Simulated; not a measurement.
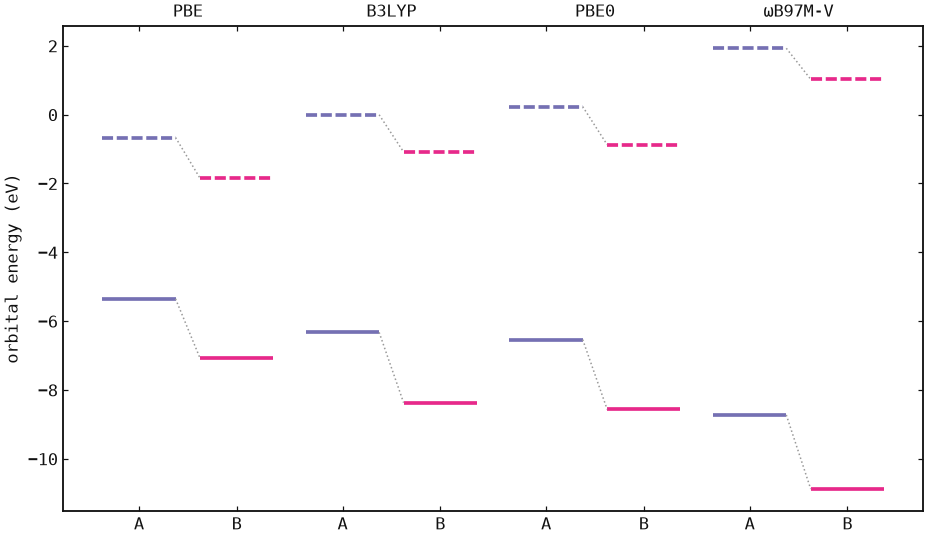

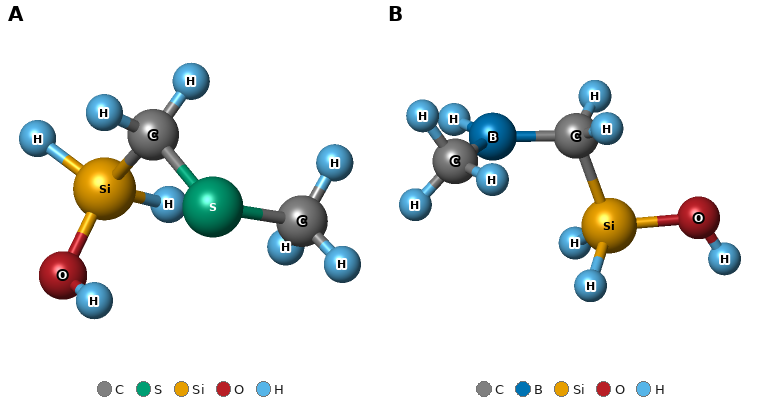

One change: A, C₂H₈OSSi (SMILES CSC[SiH2]O), becomes B, C₂H₉BOSi (SMILES CBC[SiH2]O). CH₃S (bound through S) on C is replaced by CH₄B (bound through B). HOMO (solid) and LUMO (dashed) computed in def2-TZVPP at PBE0-D4/def2-TZVP geometries, both minima by their frequencies, gas phase. Empty levels above zero depend strongly on the basis.

What does the change do to HOMO and LUMO?

Answer. PBE: the HOMO falls by 1.72 eV, the LUMO falls by 1.18 eV, and the separation goes from 4.69 to 5.23 eV. B3LYP: the HOMO falls by 2.04 eV, the LUMO falls by 1.08 eV, and the separation goes from 6.32 to 7.28 eV. PBE0: the HOMO falls by 2.03 eV, the LUMO falls by 1.11 eV, and the separation goes from 6.77 to 7.69 eV. ωB97M-V: the HOMO falls by 2.15 eV, the LUMO falls by 0.90 eV, and the separation goes from 10.65 to 11.91 eV.

Do the functionals agree on the effect?

Answer. They agree on the direction for both levels; the HOMO shift lies between −2.15 and −1.72 eV and the LUMO shift between −1.18 and −0.90 eV, while the separations themselves differ by up to 6.7 eV between functionals.

Note: one conformer of each flexible molecule.
